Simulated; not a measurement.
# Sensitivity of the G0W0 gap of AlAs (honeycomb monolayer)

Aim: change settings of a G0W0 run on AlAs (honeycomb monolayer) and see what moves.

Calculated with an electronic-structure code; G0W0 on PBE, plane waves, PAW; PAW set soft_1.

In doubt: GW ran without a cut-off Coulomb interaction for the vacuum (step 4), so the values of those runs are not to be relied on.

## Step 1: The structure

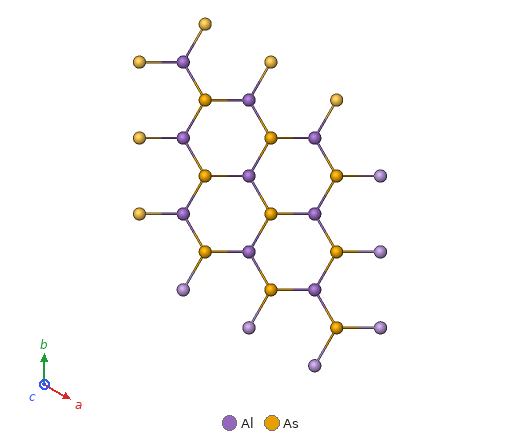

The cell as given, from above (aluminium purple, arsenic orange). 3×3×1 cells are drawn. Some periodic images of atoms are drawn too.

The cell holds 2 atoms: 1 Al and 1 As. Cell: a = 4.057 Å, b = 4.057 Å, c = 24.100 Å, α = 90.0°, β = 90.0°, γ = 120.0°. Vacuum lies along c.

The structure was relaxed with PBE. The runs that relaxed it are not among those shown. The Coulomb interaction is cut off across the vacuum.

## Step 2: The base run: 3×3×1 mesh, 309 empty bands, screening to 54 eV, PAW set soft_1 files

Now the one-shot GW correction: screening in the RPA, then the self-energy of the levels asked for. This step takes PAW set soft_1 files.

Input file input.yaml:

```yaml
crystal:
  lattice:
    - [4.0571401681, 0.0, 0.0]
    - [-2.0285700841, 3.5135864523, 0.0]
    - [0.0, 0.0, 24.1]
  atoms:
    - { symbol: Al, position: [0.3333333333, 0.6666666667, 0.4909460612] }
    - { symbol: As, position: [0.6666666667, 0.3333333333, 0.5090539388] }
  periodic: [true, true, false]
kpoints:
  mp_grid: { grid: [3, 3, 1] }
hamiltonian:
  xc: pbe
  pseudopotentials: { kind: paw, paw: { folder: soft_1 } }
scf:
  occupations: { method: fixed }
gw:
  n_empty_bands: 309
  ecut_chi: 54.0
  qp_bands: [v2, c2]
  qp_kpoints: band_edges
  screening: { model: contour_deformation }
```

The run is started by

```
$ dft run input.yaml --threads 8 --pin off --max-ram 17510MiB --backend cpu --events-out ev --progress --plain --runs-dir out
```

Numbers of over 12 decimals in the logs are rounded to 6 here.

The log of the run:

```text
Engine: dft, aarch64-unknown-linux-gnu
Pseudopotentials: kind: paw
Pseudopotential: Al, paw, valence charge 3, recommended cutoff 420 eV (normal), soft_1/Al.paw
Pseudopotential: As, paw, valence charge 15, recommended cutoff 420 eV (normal), soft_1/As.paw
Functional definition: PBE
  parameter kappa = 0.804
  parameter beta = 0.066725
  exchange = pbe_x(kappa = kappa, mu = beta*pi^2/3)
  correlation = pbe_c(beta = beta)
Crystal: 2 atoms, lattice volume = 343.548 Å³
Basis set: ecut = 420 eV, 6681 PW (Γ)
Bands: 13, of which v1, the nominal top of the filled ones, is band 9 counted from 1 (8 counted from 0)
Symmetry: 6 space group operations
Space group: P3m1 (ITA 156), of the structure as read, at distance tolerance 7.0e-5 Å
k-points: 3 of 9 (time reversal used)
Non-local potential: Al, projectors of the file, l = 0: 2, l = 1: 2, l = 2: 1
Non-local potential: As, projectors of the file, l = 0: 2, l = 1: 2, l = 2: 3, l = 3: 1
PAW form: soft (Blöchl's): semilocal exchange-correlation on the pseudo side does not see the compensation charge
PAW one-centre angular grid: Al, 110 points (default); XC on 64 Gauss nodes
PAW one-centre angular grid: As, 590 points (default); XC on 64 Gauss nodes
Initial density: superposition of atomic densities (neutral atoms: chi_scale 0, normalization atom)
Initial wavefunctions: pseudopotential atomic-orbital guess
Functional: x = pbe(κ = 0.804, μ = 0.219515), c = pbe(β = 0.066725)
SCF iter   1: F=—  HF=-5393.904655 eV  |F-HF|=—  |Δ(HF+E_count)|=         —  Δρ=1.66e-2  dr2=1.90e0  ethr=3.10e-3  ⟨swp⟩=6.3  Hψ=232  notcnv=0  defer=4
preconditioner: auto → none  [insulator: Δε(μ)=1.931 eV  Ē_g=9.346 eV  n_scr=12 (ndim 8)  ℏωp=5.7 eV  f_vac=0.769  ε∞_Penn≈1.4]
SCF iter   2: F=—  HF=-5393.548285 eV  |F-HF|=—  |Δ(HF+E_count)|=   3.56e-1  Δρ=8.08e-3  dr2=7.92e-1  ethr=3.10e-3  ⟨swp⟩=5.0  Hψ=116  notcnv=0  defer=6
SCF iter   3: F=—  HF=-5393.451599 eV  |F-HF|=—  |Δ(HF+E_count)|=   9.67e-2  Δρ=4.98e-3  dr2=3.11e-1  ethr=3.10e-3  ⟨swp⟩=3.7  Hψ=110  notcnv=0  defer=6
SCF iter   4: F=—  HF=-5393.401169 eV  |F-HF|=—  |Δ(HF+E_count)|=   5.04e-2  Δρ=2.54e-3  dr2=5.29e-2  ethr=1.73e-3  ⟨swp⟩=2.7  Hψ=59  notcnv=0  defer=4
SCF iter   5: F=—  HF=-5393.394252 eV  |F-HF|=—  |Δ(HF+E_count)|=   6.92e-3  Δρ=6.12e-4  dr2=1.61e-3  ethr=2.94e-4  ⟨swp⟩=3.3  Hψ=61  notcnv=0  defer=6
SCF iter   6: F=—  HF=-5393.394392 eV  |F-HF|=—  |Δ(HF+E_count)|=   1.40e-4  Δρ=1.33e-4  dr2=1.02e-4  ethr=8.96e-6  ⟨swp⟩=3.3  Hψ=82  notcnv=0  defer=6
SCF iter   7: F=—  HF=-5393.394400 eV  |F-HF|=—  |Δ(HF+E_count)|=   8.17e-6  Δρ=3.02e-5  dr2=1.85e-6  ethr=5.64e-7  ⟨swp⟩=2.0  Hψ=49  notcnv=0  defer=6
SCF iter   8: F=—  HF=-5393.394401 eV  |F-HF|=—  |Δ(HF+E_count)|=   1.08e-6  Δρ=7.77e-6  dr2=4.11e-7  ethr=1.03e-8  ⟨swp⟩=3.0  Hψ=78  notcnv=0  defer=5
SCF iter   9: F=-5393.394401 eV  HF=-5393.394401 eV  |F-HF|=8.88e-9  |Δ(HF+E_count)|=   1.16e-7  Δρ=1.16e-6  dr2=8.20e-9  ethr=5.56e-10  ⟨swp⟩=12.0  Hψ=243  notcnv=0
SCF 1 converged in 9 iterations: F = -5393.394401 eV  dr2 = 8.20e-9
[...]
NSCF: frozen V_eff on 3 k-points
G₀W₀ screening: q 1/3
[... further progress lines ...]
NSCF: frozen V_eff on 1 k-points
SCF converged after 9 iterations
Free energy (F): -5393.394401 eV
Harris-Foulkes:  -5393.394401 eV  (|F-HF|=8.88e-9)
Internal energy: -5393.394401 eV  (E = F + TS)
E sigma→0 (E₀):  -5393.394401 eV
Fermi energy:    -5.141269 eV
--- Per-component energies (eV) ---
  E_band       = -467.201125
  E_kinetic    = 118.927127
  E_local      = -13448.743231  (includes V_loc(G=0)·N_el)
  E_nonlocal   = -383.176813
  E_hartree    = 6731.390118
  E_xc         = -106.723545
  E_vxc        = -100.993615  (∫ρ·V_xc dr)
  E_paw        = -2482.974881  (= ΣΔE_a)
  E_vpaw       = -115.991415  (= ΣTr[D̂ρ^β])
  E_aug_tail   = -0.000008  (compensation charges beyond the density's cutoff)
  E_ewald      = 4177.906832
  E_smearing   = -0.000000  (= −TS)
  E_closure    = -0.000000  (closes the sum)
  Σ components = -5393.394401   (vs F -5393.394401, Δ=0.00e0)
--- Band table (eV) ---
  k-point 0: bands = [... 5 lower, -15.9861, -7.1875, -5.7116, -5.7116, -3.4572, -1.4426, -0.4442, -0.4442]
  k-point 1: bands = [... 5 lower, -15.2380, -9.4094, -6.5802, -6.0978, -2.7057, -1.9462, 0.1093, 1.0681]
  k-point 2: bands = [... 5 lower, -14.7068, -10.0852, -8.3456, -5.1413, -3.0149, -0.1391, 1.1099, 1.7921]
--- G₀W₀: contour deformation, 6 samples at zero and on the imaginary axis and 1 off it, 9 q-points, 309 empty bands' worth ---
  eigenvalues of the whole cell's RPA ε∞ on this k-mesh (on a slab, of 1 + 4πα/V) = 1.1240, 3.8621, 3.8621; static W/v taken at q = 0 is 0.502348
  gw.qp_kpoints: band_edges: 3 of 3 stored k-points solved, in 1 pass; an edge of the gap read off the rows below is read off those points alone
    ik  band        ε_KS         Σx   Σc(E_QP)       V_xc       Z   E_QP_lin       E_QP  E_QP is
     0     8     -5.7116   -16.4111     2.0456   -13.9051  0.7025    -6.1806    -6.1719  root
     0     9     -5.7116   -16.4111     2.0456   -13.9051  0.7025    -6.1806    -6.1719  root
     0    10     -3.4572    -7.5540    -3.6097   -11.7903  0.7170    -2.8141    -2.8306  root
     0    11     -1.4426    -3.1537    -2.5135    -5.8786  0.7687    -1.2294    -1.2312  root
     1     8     -6.5802   -16.0021     2.2253   -13.2737  0.6897    -7.0955    -7.0833  root
     1     9     -6.0978   -12.9715     1.7668   -10.6436  0.6815    -6.6766    -6.6588  root
     1    10     -2.7057    -6.3943    -3.6776   -10.5485  0.7087    -2.2193    -2.2291  root
     1    11     -1.9462    -5.3193    -3.5094    -9.1709  0.7061    -1.5987    -1.6041  root
     2     8     -8.3456   -14.8173     2.5874   -11.7057  0.6550    -8.8962    -8.8697  root
     2     9     -5.1413   -13.9351     1.5560   -11.8749  0.6981    -5.6561    -5.6455  root
     2    10     -3.0149    -5.0878    -3.4369    -8.8440  0.7067    -2.6916    -2.6957  root
     2    11     -0.1391    -3.1958    -3.4403    -6.8375  0.7172     0.0637     0.0623  root
```

Elapsed: 18 s, on 8 threads of Arm Neoverse V1, shared host; peak memory 2 GiB.

Numbers from this step:

- bands summed: 318
- plane waves in the screening matrix: 335
- q-points in the mesh: 9
- G0W0 gap on the mesh: 2.815 eV
- k of the valence top: 0.3333, 0.3333, 0
- k of the conduction bottom: 0, 0, 0
- starting gap on the mesh: 1.684 eV
- Z at the valence top: 0.6981
- Z at the conduction bottom: 0.7170
- least direct G0W0 gap on the computed points: 2.950 eV

The gap on the mesh goes from 1.68 eV to 2.81 eV, a correction of +1.13 eV. Between the two edge states, bare exchange in place of the xc potential would open the gap by 6.30 eV, and correlation takes back 5.17 eV.

## Step 3: Variant: taller cell

The cell differs from the one that the last finished run ended in (c 24.100 → 36.100 Å).

input.yaml, the sections that differ from step 2:

```yaml
crystal:
  lattice:
    - [4.0571401681, 0.0, 0.0]
    - [-2.0285700841, 3.5135864523, 0.0]
    - [0.0, 0.0, 36.1]
  atoms:
    - { symbol: Al, position: [0.3333333333, 0.6666666667, 0.4939556808] }
    - { symbol: As, position: [0.6666666667, 0.3333333333, 0.5060443192] }
  periodic: [true, true, false]
gw:
  n_empty_bands: 463
  ecut_chi: 54.0
  qp_bands: [v2, c2]
  qp_kpoints: band_edges
  screening: { model: contour_deformation }
# kpoints, hamiltonian, scf: as in step 2
```

The log of the run:

```text
[...]
Crystal: 2 atoms, lattice volume = 514.610 Å³
Basis set: ecut = 420 eV, 10057 PW (Γ)
Bands: 13, of which v1, the nominal top of the filled ones, is band 9 counted from 1 (8 counted from 0)
Symmetry: 6 space group operations
[...]
k-points: 3 of 9 (time reversal used)
[...]
SCF iter   1: F=—  HF=-5393.904597 eV  |F-HF|=—  |Δ(HF+E_count)|=         —  Δρ=1.36e-2  dr2=1.90e0  ethr=3.10e-3  ⟨swp⟩=6.7  Hψ=257  notcnv=0  defer=3
[...]
SCF iter   9: F=-5393.394392 eV  HF=-5393.394392 eV  |F-HF|=1.97e-8  |Δ(HF+E_count)|=   3.58e-6  Δρ=4.25e-6  dr2=4.84e-8  ethr=5.56e-10  ⟨swp⟩=12.7  Hψ=338  notcnv=0
SCF 1 converged in 9 iterations: F = -5393.394392 eV  dr2 = 4.84e-8
[...]
NSCF: frozen V_eff on 3 k-points
G₀W₀ screening: q 1/3
[... further progress lines ...]
[...]
SCF converged after 9 iterations
Free energy (F): -5393.394392 eV
[...]
Internal energy: -5393.394392 eV  (E = F + TS)
E sigma→0 (E₀):  -5393.394392 eV
Fermi energy:    -5.141270 eV
[...]
--- Band table (eV) ---
  k-point 0: bands = [... 5 lower, -15.9861, -7.1875, -5.7116, -5.7116, -3.4572, -1.4425, -0.4442, -0.4442]
  k-point 1: bands = [... 5 lower, -15.2379, -9.4094, -6.5802, -6.0978, -2.7057, -1.9462, 0.1093, 1.0046]
  k-point 2: bands = [... 5 lower, -14.7068, -10.0852, -8.3456, -5.1413, -3.0149, -0.1391, 1.1099, 1.7922]
[...]
0     8     -5.7116   -16.4111     2.0436   -13.9051  0.7025    -6.1826    -6.1739  root
     0     9     -5.7116   -16.4111     2.0436   -13.9051  0.7025    -6.1826    -6.1739  root
     0    10     -3.4572    -7.5541    -3.6110   -11.7905  0.7170    -2.8154    -2.8318  root
     0    11     -1.4425    -3.1519    -2.5126    -5.8748  0.7688    -1.2305    -1.2322  root
     1     8     -6.5802   -16.0021     2.2236   -13.2737  0.6897    -7.0974    -7.0851  root
     1     9     -6.0978   -12.9715     1.7656   -10.6436  0.6815    -6.6780    -6.6600  root
     1    10     -2.7057    -6.3943    -3.6788   -10.5486  0.7087    -2.2205    -2.2303  root
     1    11     -1.9462    -5.3194    -3.5106    -9.1710  0.7061    -1.5998    -1.6052  root
     2     8     -8.3456   -14.8173     2.5862   -11.7057  0.6550    -8.8976    -8.8709  root
     2     9     -5.1413   -13.9351     1.5544   -11.8749  0.6981    -5.6578    -5.6471  root
     2    10     -3.0149    -5.0878    -3.4378    -8.8440  0.7067    -2.6925    -2.6966  root
     2    11     -0.1391    -3.1958    -3.4414    -6.8375  0.7172     0.0627     0.0613  root
```

Wall time 50 s (8 threads); peak memory 4.3 GiB.

The G0W0 gap on the mesh is 2.815 eV.

Against the base:

| setting | base | variant |
| --- | --- | --- |
| empty bands | 309 | 463 |
| cell height (Å) | 24.1 | 36.1 |

| quantity | variant | base |
| --- | --- | --- |
| starting gap on the mesh | 1.684 | 1.684 |
| G0W0 gap on the mesh | 2.815 | 2.815 |
| least direct G0W0 gap on the computed points | 2.950 | 2.950 |
| Z at the valence top | 0.698 | 0.698 |
| Z at the conduction bottom | 0.717 | 0.717 |

## Step 4: Variant: repeated sheets, Coulomb interaction not cut

The cell differs from the one that the last finished run ended in (c 36.100 → 24.500 Å).

input.yaml, the sections that differ from step 3:

```yaml
crystal:
  lattice:
    - [4.0571401681, 0.0, 0.0]
    - [-2.0285700841, 3.5135864523, 0.0]
    - [0.0, 0.0, 24.5]
  atoms:
    - { symbol: Al, position: [0.3333333333, 0.6666666667, 0.4910938806] }
    - { symbol: As, position: [0.6666666667, 0.3333333333, 0.5089061194] }
  periodic: [true, true, true]
gw:
  n_empty_bands: 314
  ecut_chi: 54.0
  qp_bands: [v2, c2]
  qp_kpoints: band_edges
  screening: { model: contour_deformation }
# kpoints, hamiltonian, scf: as in step 3
```

The log of the run:

```text
[...]
Crystal: 2 atoms, lattice volume = 349.250 Å³
Basis set: ecut = 420 eV, 6825 PW (Γ)
Bands: 13, of which v1, the nominal top of the filled ones, is band 9 counted from 1 (8 counted from 0)
Symmetry: 6 space group operations
[...]
k-points: 3 of 9 (time reversal used)
[...]
SCF iter   1: F=—  HF=-5393.902233 eV  |F-HF|=—  |Δ(HF+E_count)|=         —  Δρ=1.64e-2  dr2=1.87e0  ethr=3.10e-3  ⟨swp⟩=5.3  Hψ=213  notcnv=0  defer=5
[...]
SCF iter   8: F=-5393.395440 eV  HF=-5393.395441 eV  |F-HF|=1.71e-8  |Δ(HF+E_count)|=   7.60e-7  Δρ=2.48e-6  dr2=3.54e-8  ethr=5.56e-10  ⟨swp⟩=8.7  Hψ=207  notcnv=0
SCF 1 converged in 8 iterations: F = -5393.395440 eV  dr2 = 3.54e-8
[...]
G₀W₀ screening: q 1/3
[... further progress lines ...]
[...]
SCF converged after 8 iterations
Free energy (F): -5393.395440 eV
[...]
Internal energy: -5393.395440 eV  (E = F + TS)
E sigma→0 (E₀):  -5393.395440 eV
Fermi energy:    -3.679491 eV
[...]
--- Band table (eV) ---
  k-point 0: bands = [... 5 lower, -14.5236, -5.7238, -4.2492, -4.2492, -1.9957, 0.0486, 1.0183, 1.0183]
  k-point 1: bands = [... 5 lower, -13.7754, -7.9470, -5.1179, -4.6351, -1.2424, -0.4788, 1.5879, 2.5552]
  k-point 2: bands = [... 5 lower, -13.2441, -8.6230, -6.8834, -3.6795, -1.5483, 1.3291, 2.5686, 3.2487]
[...]
bands read: the sum over 323 bands ends inside a degenerate multiplet in 1 slot, whose members it reads at an even weight; the widest, k=0: bands 323 to 324 (counted from 1) at 1/2 each
[...]
0     8     -4.2492   -16.4302     2.0932   -13.9051  0.7011    -4.6885    -4.6811  root
     0     9     -4.2492   -16.4302     2.0932   -13.9051  0.7011    -4.6885    -4.6811  root
     0    10     -1.9957    -7.5408    -3.6533   -11.7946  0.7155    -1.3806    -1.3952  root
     0    11      0.0486    -3.1742    -2.6142    -5.9880  0.7636     0.2498     0.2482  root
     1     8     -5.1179   -16.0225     2.2723   -13.2736  0.6884    -5.6051    -5.5945  root
     1     9     -4.6351   -13.0359     1.8324   -10.6454  0.6802    -5.2104    -5.1931  root
     1    10     -1.2424    -6.3839    -3.7199   -10.5501  0.7073    -0.7877    -0.7961  root
     1    11     -0.4788    -5.2994    -3.5602    -9.1818  0.7043    -0.1520    -0.1566  root
     2     8     -6.8834   -14.8410     2.6330   -11.7057  0.6538    -7.4097    -7.3858  root
     2     9     -3.6795   -13.9879     1.6187   -11.8752  0.6967    -4.1834    -4.1735  root
     2    10     -1.5483    -5.0611    -3.4856    -8.8447  0.7052    -1.2469    -1.2503  root
     2    11      1.3291    -3.1763    -3.4882    -6.8415  0.7151     1.5073     1.5062  root
```

It took 18 s on 8 threads; peak memory 2.1 GiB.

Against the base:

| setting | base | variant |
| --- | --- | --- |
| empty bands | 309 | 314 |
| cell height (Å) | 24.1 | 24.5 |
| Coulomb cut-off | across the vacuum | none |

| quantity | variant | base |
| --- | --- | --- |
| starting gap on the mesh | 1.684 | 1.684 |
| G0W0 gap on the mesh | 2.778 | 2.815 |
| least direct G0W0 gap on the computed points | 2.923 | 2.950 |
| Z at the valence top | 0.697 | 0.698 |
| Z at the conduction bottom | 0.716 | 0.717 |

## Step 5: Results

```yaml
base: 2.81 eV, 18 s
taller_cell: 2.82 eV, 50 s
repeated_sheets_coulomb_interaction_not_cut: 2.78 eV, 18 s
```

Taller cell: the gap moves by +0.0004 eV and the time by a factor of 2.8. The variant differs from the base in empty bands and cell height together, so the change can't be laid to one of them. Repeated sheets, Coulomb interaction not cut: the gap moves by −0.04 eV; such settings are too crude to quote. The variant differs from the base in empty bands, cell height and Coulomb cut-off together, so the change can't be laid to one of them. All runs here use a coarse mesh and modest cutoffs; they test settings and are not final values. The mesh in the plane is coarse for a sheet; gap and any exciton binding can still move on denser ones. The many-body steps are scalar-relativistic: spin-orbit coupling is not in them.

[Paths, hosts, dates, memory and timing lines, banners, echoed tables and standing remarks are left out of the program output.]

[Logs are printed without paths, hosts, clocks, repeated set-up lines and the standing remarks that a program may print on its own settings, such as how far it seeks lower states.]

[Runs of the session that timed out or met a known fault of the program may be left out.]

[Cells called generated may have been cut or substituted from an entry of the Crystallography Open Database or the Materials Project.]

[Hosts, paths, dates, database ids (printed as entryN), source tags and the programs' standing remarks are cut or masked in the printed files.]
